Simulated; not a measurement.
# Run report: AlP, geometry relaxation (part 1 of 2)

The run: geometry relaxation of AlP (slab, 4 atoms in the cell). Method and program: DFT PBE+D3(BJ), scalar-relativistic, plane waves, PAW, PAW set soft_1, no spin polarisation.

The input holds or restrains some coordinates. Forces given for the steps count only the free coordinates.

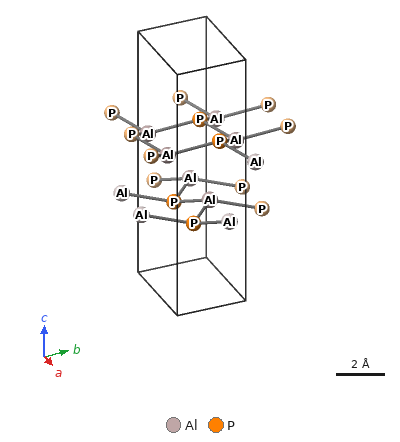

Fig. 1: The starting structure (ball-and-stick view of the 2 × 1 repeat of the cell, with the vacuum cut short, seen slightly off an axis; neighbours outside the cell are drawn fainter). An atom can appear more than once, as a periodic image. Near neighbours in the periodic cell (some may lie outside the picture): Al has 3 P at 2.32 Å; P has 3 Al at 2.32 Å.

### Input
```yaml
crystal:
  lattice:
    - [3.9263056458, 0.0, 0.0]
    - [-1.9631528229, 3.4002804323, 0.0]
    - [0.0, 0.0, 17.5175017991]
  atoms:
    - { symbol: Al, position: [0.3333333333, 0.6666666667, 0.285319445] }
    - { symbol: P, position: [0.6666666667, 0.3333333333, 0.2568859448] }
    - { symbol: Al, position: [0.5, 1.0, 0.4306827925] }
    - { symbol: P, position: [0.8333333333, 0.6666666667, 0.4591713613] }
basis:
  ecutwfc: 420
kpoints:
  mp_grid: { grid: [9, 9, 1] }
hamiltonian:
  xc: pbe
  pseudopotentials: { kind: paw, paw: { folder: soft_1 } }
  dispersion: d3bj
scf:
  occupations: { method: gaussian, width: 0.05 }
output:
  forces: true
  eigenvalues: true
  write_density: true
  write_potential: true
  elf: true
  volumetric_format: npy
relax:
  adjacent_minimum: "off"
  f_tol: 0.003
  max_steps: 20
  constraints: [{ site: 1 }, { sites: [0, 2, 3], fix: xy }]
efield:
  axis: 3
  dipole_correction: true
  ramp_width: 0.04
```

Machine: 1 thread of Arm Neoverse V1, 24 GiB of memory available, shared host.

Command:
```bash
dft run input.yaml --threads 1 --pin off --max-ram 3072MiB --backend cpu --events-out ev --progress --plain --runs-dir out
```

### Log
```
Engine: dft, aarch64-unknown-linux-gnu
Pseudopotentials: kind: paw
Pseudopotential: Al, paw, valence charge 3, recommended cutoff 420 eV (normal), [file]
Pseudopotential: P, paw, valence charge 5, recommended cutoff 420 eV (normal), [file]
Functional definition: PBE
  parameter kappa = 0.804
  parameter beta = 0.06672455060314922
  exchange = pbe_x(kappa = kappa, mu = beta*pi^2/3)
  correlation = pbe_c(beta = beta)
Crystal: 4 atoms, lattice volume = 233.868 Å³
Basis set: ecut = 420 eV, 4583 PW (Γ), exchange–correlation on 54×54×240 points (8 copies of the dense FFT grid, shifted against one another)
Bands: 12, of which v1, the nominal top of the filled ones, is band 8 counted from 1 (7 counted from 0)
Symmetry: 2 space group operations
Space group: Cm (ITA 8), of the structure as read, at distance tolerance 6.2e-5 Å
k-points: 25 of 81 (time reversal used)
Non-local potential: Al, projectors of the file, l = 0: 2, l = 1: 2, l = 2: 1
Non-local potential: P, projectors of the file, l = 0: 2, l = 1: 2, l = 2: 1
PAW form: soft (Blöchl's): semilocal exchange-correlation on the pseudo side does not see the compensation charge
PAW one-centre angular grid: Al, 110 points (default); XC on 64 Gauss nodes
PAW one-centre angular grid: P, 110 points (default); XC on 64 Gauss nodes
Initial density: superposition of atomic densities (neutral atoms: chi_scale 0, normalization atom)
Initial wavefunctions: pseudopotential atomic-orbital guess
Functional: x = pbe(κ = 0.804, μ = 0.2195149727645171), c = pbe(β = 0.06672455060314922)
SCF iter   1: F=—  HF=-2588.395565 eV  |F-HF|=—  |Δ(HF+E_count)|=         —  Δρ=2.78e-2  dr2=2.96e0  ethr=3.10e-3  p=0.000 e·Å  D=2.70e-8 V/Å  ΔV_dip=-0.00 eV  dr2_dipole=1.38e-2  V_vac-E_F(+/−)=6.50/6.50 eV  ⟨swp⟩=10.1  Hψ=2900  notcnv=0
efield: sawtooth ramp at fractional position 0.8380 (placed from the atoms, in the widest stretch of the axis that holds none; the zero of the levels goes with the place), width 0.0400; the density the first Hamiltonian is built on has a dipole p = 0.000 e·Å; the dipole correction subtracts the counter field D = 2.70e-8 V/Å, which shifts the + side's vacuum level by -0.00 eV against the − side's; the planar-averaged density in the ramp window peaks in size at 1.4e-7 e/Å³
preconditioner: auto → none  [insulator: Δε(μ)=1.258 eV  Ē_g=8.027 eV  σ=0.050 eV  W_gap=1.00  n_scr=8 (ndim 8)  ℏωp=9.7 eV  f_vac=0.529  D(μ)=0.00/eV (n_scr^D=0)  ε∞_Penn≈2.5]
SCF iter   2: F=—  HF=-2587.753369 eV  |F-HF|=—  |Δ(HF+E_count)|=   6.42e-1  Δρ=1.34e-2  dr2=1.16e0  ethr=3.10e-3  p=-0.094 e·Å  D=-7.31e-2 V/Å  ΔV_dip=1.28 eV  dr2_dipole=2.84e-1  V_vac-E_F(+/−)=6.08/4.80 eV  ⟨swp⟩=3.1  Hψ=902  notcnv=0
SCF iter   3: F=—  HF=-2588.324480 eV  |F-HF|=—  |Δ(HF+E_count)|=   5.71e-1  Δρ=1.48e-2  dr2=5.08e0  ethr=3.10e-3  p=0.223 e·Å  D=1.72e-1 V/Å  ΔV_dip=-3.02 eV  dr2_dipole=2.22e0  V_vac-E_F(+/−)=3.69/6.70 eV  ⟨swp⟩=4.5  Hψ=1167  notcnv=0  recentre
SCF iter   4: F=—  HF=-2587.603535 eV  |F-HF|=—  |Δ(HF+E_count)|=   7.21e-1  Δρ=6.49e-3  dr2=1.70e-1  ethr=3.10e-3  p=-0.051 e·Å  D=-3.93e-2 V/Å  ΔV_dip=0.69 eV  dr2_dipole=3.05e-2  V_vac-E_F(+/−)=5.46/4.77 eV  ⟨swp⟩=3.7  Hψ=936  notcnv=0
SCF iter   5: F=—  HF=-2587.578402 eV  |F-HF|=—  |Δ(HF+E_count)|=   2.51e-2  Δρ=2.90e-3  dr2=1.45e-2  ethr=1.06e-3  p=-0.021 e·Å  D=-1.61e-2 V/Å  ΔV_dip=0.28 eV  dr2_dipole=1.09e-5  V_vac-E_F(+/−)=5.28/4.99 eV  ⟨swp⟩=2.6  Hψ=600  notcnv=0
SCF iter   6: F=—  HF=-2587.577460 eV  |F-HF|=—  |Δ(HF+E_count)|=   9.42e-4  Δρ=6.37e-4  dr2=2.60e-3  ethr=9.06e-5  p=-0.023 e·Å  D=-1.75e-2 V/Å  ΔV_dip=0.31 eV  dr2_dipole=3.11e-4  V_vac-E_F(+/−)=5.26/4.95 eV  ⟨swp⟩=2.9  Hψ=555  notcnv=0
SCF iter   7: F=—  HF=-2587.577074 eV  |F-HF|=—  |Δ(HF+E_count)|=   3.87e-4  Δρ=2.70e-4  dr2=6.68e-4  ethr=1.63e-5  p=-0.020 e·Å  D=-1.53e-2 V/Å  ΔV_dip=0.27 eV  dr2_dipole=4.49e-5  V_vac-E_F(+/−)=5.24/4.98 eV  ⟨swp⟩=2.3  Hψ=444  notcnv=0
SCF iter   8: F=—  HF=-2587.576987 eV  |F-HF|=—  |Δ(HF+E_count)|=   8.68e-5  Δρ=1.08e-4  dr2=1.13e-4  ethr=4.18e-6  p=-0.020 e·Å  D=-1.54e-2 V/Å  ΔV_dip=0.27 eV  dr2_dipole=1.42e-5  V_vac-E_F(+/−)=5.25/4.98 eV  ⟨swp⟩=1.6  Hψ=370  notcnv=0
SCF iter   9: F=—  HF=-2587.576958 eV  |F-HF|=—  |Δ(HF+E_count)|=   2.90e-5  Δρ=2.24e-5  dr2=3.04e-6  ethr=7.04e-7  p=-0.020 e·Å  D=-1.57e-2 V/Å  ΔV_dip=0.28 eV  dr2_dipole=3.10e-7  V_vac-E_F(+/−)=5.26/4.98 eV  ⟨swp⟩=2.3  Hψ=415  notcnv=0
iter 10 did not close the SCF: its close was put off until two iterations running show no level that it waits for move by more than its bar (scf_convergence_deferred on its scf_iter line)
SCF iter  10: F=-2587.576958 eV  HF=-2587.576958 eV  |F-HF|=8.13e-8  |Δ(HF+E_count)|=   1.08e-7  Δρ=3.59e-6  dr2=1.17e-7  ethr=1.41e-9  p=-0.020 e·Å  D=-1.58e-2 V/Å  ΔV_dip=0.28 eV  dr2_dipole=1.00e-9  V_vac-E_F(+/−)=5.25/4.98 eV  ⟨swp⟩=12.9  Hψ=3185  notcnv=0
iter 11 did not close the SCF: its close was put off until two iterations running show no level that it waits for move by more than its bar (scf_convergence_deferred on its scf_iter line)
SCF iter  11: F=-2587.576958 eV  HF=-2587.576958 eV  |F-HF|=4.47e-9  |Δ(HF+E_count)|=   1.18e-8  Δρ=9.09e-7  dr2=5.74e-9  ethr=7.29e-10  p=-0.020 e·Å  D=-1.58e-2 V/Å  ΔV_dip=0.28 eV  dr2_dipole=6.66e-11  V_vac-E_F(+/−)=5.26/4.98 eV  ⟨swp⟩=8.5  Hψ=2235  notcnv=0
SCF iter  12: F=-2587.576958 eV  HF=-2587.576958 eV  |F-HF|=2.31e-10  |Δ(HF+E_count)|=   1.05e-9  Δρ=2.32e-7  dr2=3.25e-10  ethr=3.59e-11  p=-0.020 e·Å  D=-1.58e-2 V/Å  ΔV_dip=0.28 eV  dr2_dipole=4.17e-11  V_vac-E_F(+/−)=5.26/4.98 eV  ⟨swp⟩=7.2  Hψ=2017  notcnv=0
SCF 1 converged in 12 iterations: F = -2587.576958 eV  dr2 = 3.25e-10
  greatest PAW one-centre occupation: 0.785 electrons in one spin orbital (limit 2), on the P atom at site 1 (counted from 0), in its partial waves of l = 0
relax step   1: F+E_penalty+E_count = -2587.57695768 eV  Δ(F+E_penalty+E_count) = +0.000e0 eV  max|allowed force component| = 2.034e-1 eV/Å  Δτ_max = 0.0000 Å  (12 SCF iters, dr2 threshold 2.25e-7 eV, accepted)
Initial density: handed on by an earlier stage of this run
Initial wavefunctions: those handed on with the density
iter 1 solved again at ethr=7.04e-4 eV; its pass at ethr=3.10e-3 eV (dr2=1.13e-1 eV) is discarded
SCF iter   1: F=—  HF=-2587.604355 eV  |F-HF|=—  |Δ(HF+E_count)|=         —  Δρ=4.04e-3  dr2=1.04e-1  ethr=7.04e-4  p=-0.020 e·Å  D=-1.58e-2 V/Å  ΔV_dip=0.28 eV  dr2_dipole=7.19e-3  V_vac-E_F(+/−)=5.30/5.02 eV  ⟨swp⟩=1.0  Hψ=1957  notcnv=0
efield: sawtooth ramp at fractional position 0.8380 (handed on by an earlier solve), width 0.0400; the density the first Hamiltonian is built on has a dipole p = -0.020 e·Å; the dipole correction subtracts the counter field D = -1.58e-2 V/Å, which shifts the + side's vacuum level by +0.28 eV against the − side's; the planar-averaged density in the ramp window peaks in size at 4.0e-7 e/Å³
preconditioner: auto → none  [insulator: Δε(μ)=0.964 eV  Ē_g=7.626 eV  σ=0.050 eV  W_gap=1.00  n_scr=8 (ndim 8)  ℏωp=9.7 eV  f_vac=0.539  D(μ)=0.00/eV (n_scr^D=0)  ε∞_Penn≈2.6]
SCF iter   2: F=—  HF=-2587.646271 eV  |F-HF|=—  |Δ(HF+E_count)|=   4.19e-2  Δρ=4.26e-3  dr2=4.10e-1  ethr=6.48e-4  p=-0.089 e·Å  D=-6.85e-2 V/Å  ΔV_dip=1.20 eV  dr2_dipole=1.47e-1  V_vac-E_F(+/−)=5.97/4.77 eV  ⟨swp⟩=4.2  Hψ=801  notcnv=0  recentre
SCF iter   3: F=—  HF=-2587.594892 eV  |F-HF|=—  |Δ(HF+E_count)|=   5.14e-2  Δρ=2.63e-3  dr2=6.00e-2  ethr=6.48e-4  p=-0.009 e·Å  D=-6.80e-3 V/Å  ΔV_dip=0.12 eV  dr2_dipole=2.02e-2  V_vac-E_F(+/−)=5.29/5.17 eV  ⟨swp⟩=3.6  Hψ=810  notcnv=0
SCF iter   4: F=—  HF=-2587.587544 eV  |F-HF|=—  |Δ(HF+E_count)|=   7.35e-3  Δρ=1.40e-3  dr2=3.32e-3  ethr=3.75e-4  p=-0.031 e·Å  D=-2.43e-2 V/Å  ΔV_dip=0.42 eV  dr2_dipole=4.63e-5  V_vac-E_F(+/−)=5.44/5.01 eV  ⟨swp⟩=3.0  Hψ=476  notcnv=0
SCF iter   5: F=—  HF=-2587.588236 eV  |F-HF|=—  |Δ(HF+E_count)|=   6.91e-4  Δρ=2.91e-4  dr2=4.85e-4  ethr=2.07e-5  p=-0.028 e·Å  D=-2.15e-2 V/Å  ΔV_dip=0.38 eV  dr2_dipole=1.46e-4  V_vac-E_F(+/−)=5.38/5.00 eV  ⟨swp⟩=2.5  Hψ=498  notcnv=0
SCF iter   6: F=—  HF=-2587.588232 eV  |F-HF|=—  |Δ(HF+E_count)|=   3.81e-6  Δρ=9.87e-5  dr2=1.11e-4  ethr=3.03e-6  p=-0.024 e·Å  D=-1.88e-2 V/Å  ΔV_dip=0.33 eV  dr2_dipole=4.77e-5  V_vac-E_F(+/−)=5.35/5.02 eV  ⟨swp⟩=2.4  Hψ=430  notcnv=0
SCF iter   7: F=—  HF=-2587.588222 eV  |F-HF|=—  |Δ(HF+E_count)|=   1.03e-5  Δρ=3.20e-5  dr2=8.86e-6  ethr=6.92e-7  p=-0.025 e·Å  D=-1.96e-2 V/Å  ΔV_dip=0.34 eV  dr2_dipole=3.03e-6  V_vac-E_F(+/−)=5.35/5.01 eV  ⟨swp⟩=1.4  Hψ=343  notcnv=0
SCF iter   8: F=-2587.588221 eV  HF=-2587.588221 eV  |F-HF|=1.60e-7  |Δ(HF+E_count)|=   3.92e-7  Δρ=6.10e-6  dr2=2.17e-7  ethr=1.62e-8  p=-0.026 e·Å  D=-1.98e-2 V/Å  ΔV_dip=0.35 eV  dr2_dipole=5.56e-8  V_vac-E_F(+/−)=5.36/5.01 eV  ⟨swp⟩=15.8  Hψ=3261  notcnv=0
SCF 2 converged in 8 iterations: F = -2587.588221 eV  dr2 = 2.17e-7
  greatest PAW one-centre occupation: 0.785 electrons in one spin orbital (limit 2), on the P atom at site 3 (counted from 0), in its partial waves of l = 0
relax step   2: F+E_penalty+E_count = -2587.58822095 eV  Δ(F+E_penalty+E_count) = -1.126e-2 eV  max|allowed force component| = 7.165e-2 eV/Å  Δτ_max = 0.1609 Å  (8 SCF iters, dr2 threshold 2.59e-6 eV, accepted)
SCF iter   1: F=—  HF=-2587.590575 eV  |F-HF|=—  |Δ(HF+E_count)|=         —  Δρ=9.78e-4  dr2=4.84e-3  ethr=4.41e-4  p=-0.026 e·Å  D=-1.98e-2 V/Å  ΔV_dip=0.35 eV  dr2_dipole=1.79e-4  V_vac-E_F(+/−)=5.35/5.00 eV  ⟨swp⟩=4.0  Hψ=1134  notcnv=0
efield: sawtooth ramp at fractional position 0.8380 (handed on by an earlier solve), width 0.0400; the density the first Hamiltonian is built on has a dipole p = -0.026 e·Å; the dipole correction subtracts the counter field D = -1.98e-2 V/Å, which shifts the + side's vacuum level by +0.35 eV against the − side's; the planar-averaged density in the ramp window peaks in size at 3.5e-7 e/Å³
preconditioner: auto → none  [insulator: Δε(μ)=0.905 eV  Ē_g=7.613 eV  σ=0.050 eV  W_gap=1.00  n_scr=8 (ndim 8)  ℏωp=9.7 eV  f_vac=0.544  D(μ)=0.00/eV (n_scr^D=0)  ε∞_Penn≈2.6]
SCF iter   2: F=—  HF=-2587.591448 eV  |F-HF|=—  |Δ(HF+E_count)|=   8.73e-4  Δρ=7.34e-4  dr2=1.07e-2  ethr=3.02e-5  p=-0.015 e·Å  D=-1.14e-2 V/Å  ΔV_dip=0.20 eV  dr2_dipole=3.49e-3  V_vac-E_F(+/−)=5.22/5.02 eV  ⟨swp⟩=2.4  Hψ=724  notcnv=0
SCF iter   3: F=—  HF=-2587.590961 eV  |F-HF|=—  |Δ(HF+E_count)|=   4.87e-4  Δρ=6.90e-4  dr2=9.25e-3  ethr=3.02e-5  p=-0.035 e·Å  D=-2.68e-2 V/Å  ΔV_dip=0.47 eV  dr2_dipole=3.87e-3  V_vac-E_F(+/−)=5.38/4.91 eV  ⟨swp⟩=2.7  Hψ=530  notcnv=0
SCF iter   4: F=—  HF=-2587.589994 eV  |F-HF|=—  |Δ(HF+E_count)|=   9.67e-4  Δρ=3.79e-4  dr2=1.94e-3  ethr=3.02e-5  p=-0.029 e·Å  D=-2.27e-2 V/Å  ΔV_dip=0.40 eV  dr2_dipole=7.49e-4  V_vac-E_F(+/−)=5.36/4.96 eV  ⟨swp⟩=1.0  Hψ=300  notcnv=0
SCF iter   5: F=—  HF=-2587.589786 eV  |F-HF|=—  |Δ(HF+E_count)|=   2.09e-4  Δρ=1.09e-4  dr2=1.02e-4  ethr=1.21e-5  p=-0.027 e·Å  D=-2.07e-2 V/Å  ΔV_dip=0.36 eV  dr2_dipole=3.72e-5  V_vac-E_F(+/−)=5.34/4.98 eV  ⟨swp⟩=1.0  Hψ=301  notcnv=0
SCF iter   6: F=—  HF=-2587.589780 eV  |F-HF|=—  |Δ(HF+E_count)|=   5.85e-6  Δρ=2.00e-5  dr2=1.35e-6  ethr=6.40e-7  p=-0.026 e·Å  D=-2.02e-2 V/Å  ΔV_dip=0.35 eV  dr2_dipole=1.75e-7  V_vac-E_F(+/−)=5.34/4.99 eV  ⟨swp⟩=2.6  Hψ=444  notcnv=0
SCF iter   7: F=-2587.589780 eV  HF=-2587.589780 eV  |F-HF|=8.90e-8  |Δ(HF+E_count)|=   1.53e-7  Δρ=3.57e-6  dr2=8.67e-8  ethr=2.01e-9  p=-0.026 e·Å  D=-2.02e-2 V/Å  ΔV_dip=0.35 eV  dr2_dipole=3.29e-8  V_vac-E_F(+/−)=5.34/4.99 eV  ⟨swp⟩=16.7  Hψ=3232  notcnv=0
SCF 3 converged in 7 iterations: F = -2587.589780 eV  dr2 = 8.67e-8
relax step   3: F+E_penalty+E_count = -2587.58977983 eV  Δ(F+E_penalty+E_count) = -1.559e-3 eV  max|allowed force component| = 5.798e-2 eV/Å  Δτ_max = 0.0419 Å  (7 SCF iters, dr2 threshold 3.21e-7 eV, accepted)
SCF iter   1: F=—  HF=-2587.591004 eV  |F-HF|=—  |Δ(HF+E_count)|=         —  Δρ=8.12e-4  dr2=3.73e-3  ethr=2.00e-4  p=-0.026 e·Å  D=-2.02e-2 V/Å  ΔV_dip=0.35 eV  dr2_dipole=3.39e-4  V_vac-E_F(+/−)=5.30/4.95 eV  ⟨swp⟩=3.6  Hψ=1132  notcnv=0
efield: sawtooth ramp at fractional position 0.8380 (handed on by an earlier solve), width 0.0400; the density the first Hamiltonian is built on has a dipole p = -0.026 e·Å; the dipole correction subtracts the counter field D = -2.02e-2 V/Å, which shifts the + side's vacuum level by +0.35 eV against the − side's; the planar-averaged density in the ramp window peaks in size at 2.9e-7 e/Å³
preconditioner: auto → none  [insulator: Δε(μ)=0.946 eV  Ē_g=7.636 eV  σ=0.050 eV  W_gap=1.00  n_scr=8 (ndim 8)  ℏωp=9.7 eV  f_vac=0.542  D(μ)=0.00/eV (n_scr^D=0)  ε∞_Penn≈2.6]
SCF iter   2: F=—  HF=-2587.592308 eV  |F-HF|=—  |Δ(HF+E_count)|=   1.30e-3  Δρ=8.07e-4  dr2=1.30e-2  ethr=2.33e-5  p=-0.041 e·Å  D=-3.17e-2 V/Å  ΔV_dip=0.55 eV  dr2_dipole=4.73e-3  V_vac-E_F(+/−)=5.42/4.86 eV  ⟨swp⟩=2.7  Hψ=720  notcnv=0  recentre
SCF iter   3: F=—  HF=-2587.590705 eV  |F-HF|=—  |Δ(HF+E_count)|=   1.60e-3  Δρ=4.64e-4  dr2=2.28e-3  ethr=2.33e-5  p=-0.025 e·Å  D=-1.90e-2 V/Å  ΔV_dip=0.33 eV  dr2_dipole=8.83e-4  V_vac-E_F(+/−)=5.30/4.96 eV  ⟨swp⟩=2.5  Hψ=493  notcnv=0
SCF iter   4: F=—  HF=-2587.590430 eV  |F-HF|=—  |Δ(HF+E_count)|=   2.75e-4  Δρ=2.41e-4  dr2=1.26e-4  ethr=1.43e-5  p=-0.030 e·Å  D=-2.35e-2 V/Å  ΔV_dip=0.41 eV  dr2_dipole=3.48e-6  V_vac-E_F(+/−)=5.33/4.91 eV  ⟨swp⟩=1.6  Hψ=327  notcnv=0
SCF iter   5: F=—  HF=-2587.590471 eV  |F-HF|=—  |Δ(HF+E_count)|=   4.08e-5  Δρ=9.20e-5  dr2=1.70e-5  ethr=7.88e-7  p=-0.031 e·Å  D=-2.36e-2 V/Å  ΔV_dip=0.41 eV  dr2_dipole=3.05e-11  V_vac-E_F(+/−)=5.32/4.91 eV  ⟨swp⟩=2.4  Hψ=505  notcnv=0
SCF iter   6: F=—  HF=-2587.590478 eV  |F-HF|=—  |Δ(HF+E_count)|=   7.68e-6  Δρ=1.31e-5  dr2=4.30e-7  ethr=2.61e-9  p=-0.031 e·Å  D=-2.38e-2 V/Å  ΔV_dip=0.42 eV  dr2_dipole=5.53e-10  V_vac-E_F(+/−)=5.32/4.91 eV  ⟨swp⟩=13.9  Hψ=3450  notcnv=0
SCF iter   7: F=-2587.590479 eV  HF=-2587.590479 eV  |F-HF|=3.70e-9  |Δ(HF+E_count)|=   1.76e-7  Δρ=4.23e-6  dr2=5.22e-8  ethr=2.61e-9  p=-0.031 e·Å  D=-2.37e-2 V/Å  ΔV_dip=0.42 eV  dr2_dipole=8.48e-10  V_vac-E_F(+/−)=5.32/4.91 eV  ⟨swp⟩=11.6  Hψ=2488  notcnv=0
SCF 4 converged in 7 iterations: F = -2587.590479 eV  dr2 = 5.22e-8
  greatest PAW one-centre occupation: 0.784 electrons in one spin orbital (limit 2), on the P atom at site 3 (counted from 0), in its partial waves of l = 0
```
